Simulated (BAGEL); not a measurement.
# C2H6LiN (SMILES [Li][N](C)C): HF/STO-3G (density fitting with qzvpp-jkfit)

Aim: the energy change on altering one bond length of C2H6LiN at HF/STO-3G (density fitting with qzvpp-jkfit), from 2 runs. 

The results are computed with BAGEL 1.2.2.

### Step 1. The system as given

The species is C2H6LiN (10 atoms), typed as a singlet with charge 0. SMILES: `[Li][N](C)C`. The coordinates come from a PBE0-D4/def2-TZVP relaxation.

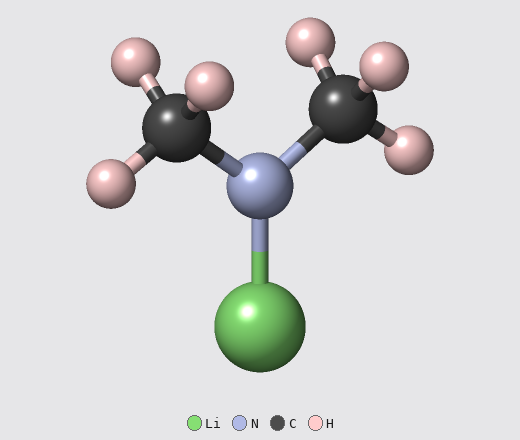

The structure, seen from a chosen angle (lithium green, nitrogen light blue, carbon dark grey, hydrogen pink).

### Step 2. A single-point energy at HF/STO-3G (density fitting with qzvpp-jkfit)

The input, hf.json:

```json
{ "bagel" : [

{
  "title" : "molecule",
  "basis" : "sto-3g",
  "df_basis" : "qzvpp-jkfit",
  "angstrom" : true,
  "geometry" : [
    { "atom" : "Li", "xyz" : [      -1.785100,      -0.986400,      -1.208700 ] },
    { "atom" : "N", "xyz" : [      -0.474200,      -0.268400,      -0.324500 ] },
    { "atom" : "C", "xyz" : [       0.116700,       1.006300,      -0.604200 ] },
    { "atom" : "C", "xyz" : [       0.189400,      -0.858100,       0.800000 ] },
    { "atom" : "H", "xyz" : [      -0.364300,       1.495300,      -1.462000 ] },
    { "atom" : "H", "xyz" : [       0.043400,       1.715300,       0.245400 ] },
    { "atom" : "H", "xyz" : [       1.197800,       0.941500,      -0.843100 ] },
    { "atom" : "H", "xyz" : [      -0.234300,      -1.840000,       1.050100 ] },
    { "atom" : "H", "xyz" : [       0.119600,      -0.240700,       1.718700 ] },
    { "atom" : "H", "xyz" : [       1.274100,      -1.015900,       0.631200 ] }
  ]
},

{
  "title" : "hf"
},

{
  "title" : "print",
  "file" : "orbitals.molden",
  "orbitals" : true
}

]}
```

Run with:

```sh
$ BAGEL_NUM_THREADS=1 BAGEL hf.json > hf.out
```

Standard output:

```text
* using 1 threads per process

  ===============================================================
  ===============================================================

  *** Geometry ***

  { "atom" : "Li", "xyz" : [     -3.373350,     -1.864026,     -2.284112 ] },
  { "atom" : "N", "xyz" : [     -0.896108,     -0.507202,     -0.613216 ] },
  { "atom" : "C", "xyz" : [      0.220531,      1.901631,     -1.141773 ] },
  { "atom" : "C", "xyz" : [      0.357914,     -1.621574,      1.511781 ] },
  { "atom" : "H", "xyz" : [     -0.688427,      2.825707,     -2.762780 ] },
  { "atom" : "H", "xyz" : [      0.082014,      3.241447,      0.463739 ] },
  { "atom" : "H", "xyz" : [      2.263514,      1.779177,     -1.593228 ] },
  { "atom" : "H", "xyz" : [     -0.442763,     -3.477096,      1.984401 ] },
  { "atom" : "H", "xyz" : [      0.226011,     -0.454857,      3.247872 ] },
  { "atom" : "H", "xyz" : [      2.407700,     -1.919773,      1.192795 ] },

  Number of auxiliary basis functions:      386

  Since a DF basis is specified, we compute 2- and 3-index integrals:
    o Being stored without compression. Storage requirement is 0.002 GB

  Number of basis functions:       26
  Number of electrons      :       28

    * METHOD: MOLECULE                             0.16

  *** RHF ***

  === Nuclear Repulsion ===
    92.9644758151

      * DIIS with orbital gradients will be used.

  === RHF iteration (sto-3g) ===
      0       -139.30130724          0.01602485           0.01
      1       -139.34416852          0.00837555           0.01
      2       -139.35730729          0.00136514           0.01
      3       -139.35788963          0.00030328           0.01
      4       -139.35793170          0.00011052           0.01
      5       -139.35794140          0.00002027           0.01
      6       -139.35794174          0.00000650           0.01
      7       -139.35794177          0.00000133           0.01
      8       -139.35794177          0.00000059           0.01
      9       -139.35794177          0.00000010           0.01
     10       -139.35794177          0.00000003           0.01
     11       -139.35794177          0.00000001           0.01
    * SCF iteration converged.

    * Permanent dipole moment:
           (    1.021868,     0.560049,     0.689145) a.u.

    * METHOD: HF                                   0.21

    * METHOD: PRINT                                0.00

  ===============================================================
```

Wall time 0.5 s (1 thread of Arm Neoverse N1, shared host).

### Step 3. The distorted shape at the same level

The input, input.json:

```json
{ "bagel" : [

{
  "title" : "molecule",
  "basis" : "sto-3g",
  "df_basis" : "qzvpp-jkfit",
  "angstrom" : true,
  "geometry" : [
    { "atom" : "Li", "xyz" : [   -3.358159,   -1.847988,   -2.269726 ] },
    { "atom" : "N", "xyz" : [   -0.474200,   -0.268400,   -0.324500 ] },
    { "atom" : "C", "xyz" : [    0.116700,    1.006300,   -0.604200 ] },
    { "atom" : "C", "xyz" : [    0.189400,   -0.858100,    0.800000 ] },
    { "atom" : "H", "xyz" : [   -0.364300,    1.495300,   -1.462000 ] },
    { "atom" : "H", "xyz" : [    0.043400,    1.715300,    0.245400 ] },
    { "atom" : "H", "xyz" : [    1.197800,    0.941500,   -0.843100 ] },
    { "atom" : "H", "xyz" : [   -0.234300,   -1.840000,    1.050100 ] },
    { "atom" : "H", "xyz" : [    0.119600,   -0.240700,    1.718700 ] },
    { "atom" : "H", "xyz" : [    1.274100,   -1.015900,    0.631200 ] }
  ]
},
{ "title" : "hf" },
{ "title" : "print", "file" : "orbitals.molden", "orbitals" : true }

]}
```

Run with:

```sh
$ BAGEL_NUM_THREADS=1 BAGEL input.json > input.out
```

Standard output:

```text
* using 1 threads per process

  ===============================================================
  ===============================================================

  *** Geometry ***

  { "atom" : "Li", "xyz" : [     -6.346001,     -3.492191,     -4.289161 ] },
  { "atom" : "N", "xyz" : [     -0.896108,     -0.507202,     -0.613216 ] },
  { "atom" : "C", "xyz" : [      0.220531,      1.901631,     -1.141773 ] },
  { "atom" : "C", "xyz" : [      0.357914,     -1.621574,      1.511781 ] },
  { "atom" : "H", "xyz" : [     -0.688427,      2.825707,     -2.762780 ] },
  { "atom" : "H", "xyz" : [      0.082014,      3.241447,      0.463739 ] },
  { "atom" : "H", "xyz" : [      2.263514,      1.779177,     -1.593228 ] },
  { "atom" : "H", "xyz" : [     -0.442763,     -3.477096,      1.984401 ] },
  { "atom" : "H", "xyz" : [      0.226011,     -0.454857,      3.247872 ] },
  { "atom" : "H", "xyz" : [      2.407700,     -1.919773,      1.192795 ] },

  Number of auxiliary basis functions:      386

  Since a DF basis is specified, we compute 2- and 3-index integrals:
    o Being stored without compression. Storage requirement is 0.002 GB

  Number of basis functions:       26
  Number of electrons      :       28

    * METHOD: MOLECULE                             0.17

  *** RHF ***

  === Nuclear Repulsion ===
    85.6514706057

      * DIIS with orbital gradients will be used.

  === RHF iteration (sto-3g) ===
      0       -138.98700114          0.02094678           0.01
      1       -137.84467370          0.08060977           0.01
      2       -138.73584363          0.03721739           0.01
      3       -139.04273629          0.01393257           0.01
      4       -139.08217323          0.01629989           0.01
      5       -139.13522286          0.00789077           0.01
      6       -139.14432645          0.00530530           0.01
      7       -139.14671096          0.00432656           0.01
      8       -139.14749844          0.00387744           0.01
      9       -139.15019565          0.00098613           0.01
     10       -139.15043555          0.00053365           0.01
     11       -139.15067224          0.00024833           0.01
     12       -139.15072288          0.00007987           0.01
     13       -139.15072724          0.00002344           0.01
     14       -139.15072742          0.00000532           0.01
     15       -139.15072744          0.00000061           0.01
     16       -139.15072744          0.00000081           0.01
     17       -139.15072744          0.00000008           0.01
     18       -139.15072744          0.00000002           0.01
     19       -139.15072744          0.00000001           0.01
     20       -139.15072744          0.00000000           0.01
    * SCF iteration converged.

    * Permanent dipole moment:
           (    0.440949,     0.143620,     0.167105) a.u.

    * METHOD: HF                                   0.29

    * METHOD: PRINT                                0.00

  ===============================================================
```

Run time: 0.61 s. Hardware: 1 thread of Arm Neoverse N1, shared host.

### Step 4. Outcome

At HF/STO-3G (density fitting with qzvpp-jkfit):

| quantity | value |
| --- | --- |
| first shape: total energy | -139.35794 Eh |
| first shape: dipole moment | 3.44 D |
| first shape: HOMO energy | -5.37 eV |
| first shape: LUMO energy | 2.46 eV |
| first shape: HOMO–LUMO gap | 7.83 eV |
| distorted shape: total energy | -139.15073 Eh |
| distorted shape: dipole moment | 1.25 D |
| distorted shape: HOMO energy | -2.73 eV |
| distorted shape: LUMO energy | 0.91 eV |
| distorted shape: HOMO–LUMO gap | 3.64 eV |
| energy change with the Li1–N2 bond stretched from 1.737 to 3.821 Å | 5.639 eV |

In words: One bond (distorted shape) is far stretched, which a spin-restricted single reference describes badly; a broken-symmetry solution may lie lower. With the Li1–N2 bond stretched from 1.737 to 3.821 Å the energy rises by 5.64 eV (544 kJ/mol). The first shape isn't relaxed at this level, so the change isn't measured from a minimum. A restricted reference can't describe the breaking bond well at this length.
